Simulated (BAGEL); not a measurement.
**C4H12Ge (SMILES CC(C)C[GeH3]) at HF/STO-3G (density fitting with cc-pvqz-jkfit)**

Aim: the vertical ionisation energy of C4H12Ge at HF/STO-3G (density fitting with cc-pvqz-jkfit), from 2 runs. 

Program for the calculation: BAGEL 1.2.2.

3 further runs of the same task are left out: 2 that didn't finish, 1 set aside as unsound or not needed.

## 1. Starting point

C4H12Ge has 17 atoms, charge 0, and is taken as a singlet. SMILES: `CC(C)C[GeH3]`. Geometry: relaxed at PBE0-D4/def2-TZVP. This is one conformer, not always the lowest.

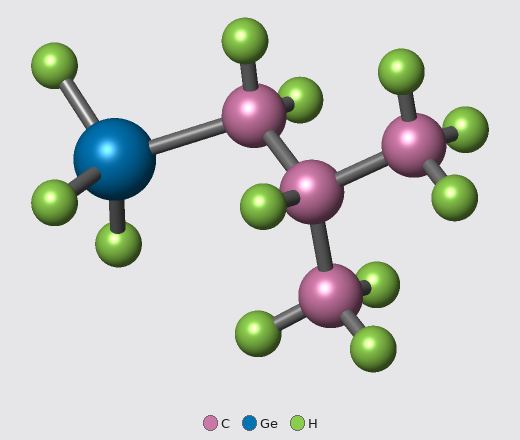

Viewed from a chosen angle; carbon pink, germanium blue, hydrogen green.

## 2. A single-point energy at HF/STO-3G (density fitting with cc-pvqz-jkfit)

Contents of hf.json:

```json
{ "bagel": [

{
  "title": "molecule",
  "basis": "sto-3g",
  "df_basis": "cc-pvqz-jkfit",
  "angstrom": "true",
  "geometry": [
    { "atom": "C", "xyz": [      -1.065300,       0.017030,       1.152400 ] },
    { "atom": "C", "xyz": [       0.340480,      -0.122320,       0.586260 ] },
    { "atom": "C", "xyz": [       1.025400,      -1.359130,       1.152850 ] },
    { "atom": "C", "xyz": [       0.339950,      -0.164700,      -0.940670 ] },
    { "atom": "Ge", "xyz": [      -0.357840,       1.442150,      -1.825170 ] },
    { "atom": "H", "xyz": [      -1.552680,       0.937300,       0.820530 ] },
    { "atom": "H", "xyz": [      -1.049160,       0.026690,       2.244940 ] },
    { "atom": "H", "xyz": [      -1.693240,      -0.822160,       0.835830 ] },
    { "atom": "H", "xyz": [       0.919680,       0.755880,       0.900570 ] },
    { "atom": "H", "xyz": [       0.479460,      -2.264940,       0.870230 ] },
    { "atom": "H", "xyz": [       2.047150,      -1.455690,       0.777150 ] },
    { "atom": "H", "xyz": [       1.069230,      -1.323890,       2.244770 ] },
    { "atom": "H", "xyz": [       1.359330,      -0.310640,      -1.311300 ] },
    { "atom": "H", "xyz": [      -0.243350,      -1.023440,      -1.291830 ] },
    { "atom": "H", "xyz": [       0.040890,       1.437230,      -3.312590 ] },
    { "atom": "H", "xyz": [      -1.892890,       1.528870,      -1.742710 ] },
    { "atom": "H", "xyz": [       0.232900,       2.701760,      -1.161270 ] }
  ]
},

{
  "title": "hf"
},

{
  "title": "print",
  "file": "orbitals.molden",
  "orbitals": "true"
}

]}
```

Launch:

```sh
$ BAGEL_NUM_THREADS=1 BAGEL hf.json > hf.out
```

Standard output:

```text
* using 1 threads per process

  ===============================================================
  ===============================================================

  *** Geometry ***

  { "atom" : "C", "xyz" : [     -2.013125,      0.032182,      2.177720 ] },
  { "atom" : "C", "xyz" : [      0.643414,     -0.231151,      1.107871 ] },
  { "atom" : "C", "xyz" : [      1.937725,     -2.568383,      2.178571 ] },
  { "atom" : "C", "xyz" : [      0.642412,     -0.311238,     -1.777609 ] },
  { "atom" : "Ge", "xyz" : [     -0.676220,      2.725269,     -3.449071 ] },
  { "atom" : "H", "xyz" : [     -2.934140,      1.771240,      1.550577 ] },
  { "atom" : "H", "xyz" : [     -1.982625,      0.050437,      4.242322 ] },
  { "atom" : "H", "xyz" : [     -3.199760,     -1.553657,      1.579490 ] },
  { "atom" : "H", "xyz" : [      1.737943,      1.428406,      1.701831 ] },
  { "atom" : "H", "xyz" : [      0.906048,     -4.280116,      1.644496 ] },
  { "atom" : "H", "xyz" : [      3.868553,     -2.750855,      1.468601 ] },
  { "atom" : "H", "xyz" : [      2.020552,     -2.501790,      4.242001 ] },
  { "atom" : "H", "xyz" : [      2.568761,     -0.587025,     -2.477998 ] },
  { "atom" : "H", "xyz" : [     -0.459865,     -1.934021,     -2.441205 ] },
  { "atom" : "H", "xyz" : [      0.077271,      2.715971,     -6.259888 ] },
  { "atom" : "H", "xyz" : [     -3.577044,      2.889146,     -3.293245 ] },
  { "atom" : "H", "xyz" : [      0.440117,      5.105586,     -2.194482 ] },

  Number of auxiliary basis functions:     1254

  Since a DF basis is specified, we compute 2- and 3-index integrals:
    o Being stored without compression. Storage requirement is 0.025 GB

  Number of basis functions:       50
  Number of electrons      :       68

    * METHOD: MOLECULE                             2.29

  *** RHF ***

  === Nuclear Repulsion ===
   357.6077129622

      * DIIS with orbital gradients will be used.

  === RHF iteration (sto-3g) ===
      0      -2208.36000432          0.00488406           0.26
      1      -2208.39020289          0.00131236           0.24
      2      -2208.39230599          0.00026151           0.24
      3      -2208.39237754          0.00002912           0.26
      4      -2208.39237880          0.00000781           0.20
      5      -2208.39237888          0.00000100           0.24
      6      -2208.39237888          0.00000021           0.21
      7      -2208.39237888          0.00000004           0.25
      8      -2208.39237888          0.00000001           0.25
    * SCF iteration converged.

    * Permanent dipole moment:
           (   -0.024936,     0.056615,    -0.002644) a.u.

    * METHOD: HF                                   2.63

    * METHOD: PRINT                                0.01

  ===============================================================
```

Run time: 5.4 s. Hardware: 1 thread of AMD EPYC 7R43 (Zen 3), shared host; peak memory 0.2 GiB.

## 3. The doublet cation

Contents of calc.json:

```json
{ "bagel": [

{
  "title": "molecule",
  "basis": "sto-3g",
  "df_basis": "cc-pvqz-jkfit",
  "angstrom": "true",
  "geometry": [
    { "atom": "C", "xyz": [      -1.065300,       0.017030,       1.152400 ] },
    { "atom": "C", "xyz": [       0.340480,      -0.122320,       0.586260 ] },
    { "atom": "C", "xyz": [       1.025400,      -1.359130,       1.152850 ] },
    { "atom": "C", "xyz": [       0.339950,      -0.164700,      -0.940670 ] },
    { "atom": "Ge", "xyz": [      -0.357840,       1.442150,      -1.825170 ] },
    { "atom": "H", "xyz": [      -1.552680,       0.937300,       0.820530 ] },
    { "atom": "H", "xyz": [      -1.049160,       0.026690,       2.244940 ] },
    { "atom": "H", "xyz": [      -1.693240,      -0.822160,       0.835830 ] },
    { "atom": "H", "xyz": [       0.919680,       0.755880,       0.900570 ] },
    { "atom": "H", "xyz": [       0.479460,      -2.264940,       0.870230 ] },
    { "atom": "H", "xyz": [       2.047150,      -1.455690,       0.777150 ] },
    { "atom": "H", "xyz": [       1.069230,      -1.323890,       2.244770 ] },
    { "atom": "H", "xyz": [       1.359330,      -0.310640,      -1.311300 ] },
    { "atom": "H", "xyz": [      -0.243350,      -1.023440,      -1.291830 ] },
    { "atom": "H", "xyz": [       0.040890,       1.437230,      -3.312590 ] },
    { "atom": "H", "xyz": [      -1.892890,       1.528870,      -1.742710 ] },
    { "atom": "H", "xyz": [       0.232900,       2.701760,      -1.161270 ] }
  ]
},

{ "title": "uhf", "charge": 1, "nopen": 1 },

{ "title": "print", "file": "orbitals.molden", "orbitals": "true" }

]}
```

Launch:

```sh
$ BAGEL_NUM_THREADS=1 BAGEL calc.json > calc.out
```

Standard output:

```text
* using 1 threads per process

  ===============================================================
  ===============================================================

  *** Geometry ***

  { "atom" : "C", "xyz" : [     -2.013125,      0.032182,      2.177720 ] },
  { "atom" : "C", "xyz" : [      0.643414,     -0.231151,      1.107871 ] },
  { "atom" : "C", "xyz" : [      1.937725,     -2.568383,      2.178571 ] },
  { "atom" : "C", "xyz" : [      0.642412,     -0.311238,     -1.777609 ] },
  { "atom" : "Ge", "xyz" : [     -0.676220,      2.725269,     -3.449071 ] },
  { "atom" : "H", "xyz" : [     -2.934140,      1.771240,      1.550577 ] },
  { "atom" : "H", "xyz" : [     -1.982625,      0.050437,      4.242322 ] },
  { "atom" : "H", "xyz" : [     -3.199760,     -1.553657,      1.579490 ] },
  { "atom" : "H", "xyz" : [      1.737943,      1.428406,      1.701831 ] },
  { "atom" : "H", "xyz" : [      0.906048,     -4.280116,      1.644496 ] },
  { "atom" : "H", "xyz" : [      3.868553,     -2.750855,      1.468601 ] },
  { "atom" : "H", "xyz" : [      2.020552,     -2.501790,      4.242001 ] },
  { "atom" : "H", "xyz" : [      2.568761,     -0.587025,     -2.477998 ] },
  { "atom" : "H", "xyz" : [     -0.459865,     -1.934021,     -2.441205 ] },
  { "atom" : "H", "xyz" : [      0.077271,      2.715971,     -6.259888 ] },
  { "atom" : "H", "xyz" : [     -3.577044,      2.889146,     -3.293245 ] },
  { "atom" : "H", "xyz" : [      0.440117,      5.105586,     -2.194482 ] },

  Number of auxiliary basis functions:     1254

  Since a DF basis is specified, we compute 2- and 3-index integrals:
    o Being stored without compression. Storage requirement is 0.025 GB

  Number of basis functions:       50
  Number of electrons      :       68

    * METHOD: MOLECULE                             2.13

  *** Open-shell HF ***

  === Nuclear Repulsion ===
   357.6077129622

      * DIIS with orbital gradients will be used.

  === UHF iteration (sto-3g) ===
      0      -2207.99963719          0.01641419           0.44
      1      -2208.07150355          0.00484202           0.44
      2      -2208.07829750          0.00172382           0.43
      3      -2208.07963476          0.00094468           0.43
      4      -2208.08045929          0.00045529           0.43
      5      -2208.08074356          0.00014226           0.45
      6      -2208.08076949          0.00007707           0.44
      7      -2208.08077704          0.00004706           0.41
      8      -2208.08078133          0.00002694           0.44
      9      -2208.08078297          0.00001585           0.43
     10      -2208.08078363          0.00000747           0.44
     11      -2208.08078377          0.00000336           0.43
     12      -2208.08078380          0.00000164           0.43
     13      -2208.08078381          0.00000108           0.44
     14      -2208.08078381          0.00000071           0.43
     15      -2208.08078381          0.00000038           0.45
     16      -2208.08078381          0.00000016           0.44
     17      -2208.08078381          0.00000010           0.44
     18      -2208.08078381          0.00000007           0.44
     19      -2208.08078381          0.00000004           0.44
     20      -2208.08078381          0.00000002           0.44
     21      -2208.08078381          0.00000001           0.40
     22      -2208.08078381          0.00000001           0.42
     23      -2208.08078381          0.00000001           0.41
    * SCF iteration converged.

    * S^2 (UHF) is 0.7563

    * Permanent dipole moment:
           (   -0.341809,     0.267391,     0.468249) a.u.

    * METHOD: UHF                                 10.84

    * METHOD: PRINT                                0.01

  ===============================================================
```

Run time: 14 s. Hardware: 1 thread of AMD EPYC 7R43 (Zen 3), shared host; peak memory 0.19 GiB.

## 4. What came out

Level: HF/STO-3G (density fitting with cc-pvqz-jkfit).

| quantity | value |
| --- | --- |
| singlet C4H12Ge: total energy | -2208.39238 Eh |
| singlet C4H12Ge: dipole moment | 0.16 D |
| singlet C4H12Ge: HOMO energy | -9.55 eV |
| singlet C4H12Ge: LUMO energy | 12.95 eV |
| singlet C4H12Ge: HOMO–LUMO gap | 22.51 eV |
| doublet cation: total energy | -2208.08078 Eh |
| doublet cation: ⟨S²⟩ | 0.756 |
| vertical ionisation energy (to the doublet cation) | 8.479 eV |

What this shows: The vertical ionisation energy comes to 8.48 eV (196 kcal/mol). The negative HOMO energy of the first species, 9.55 eV, lies 1.08 eV above that difference. In a minimal basis such a difference can be off by several eV, whatever the method.
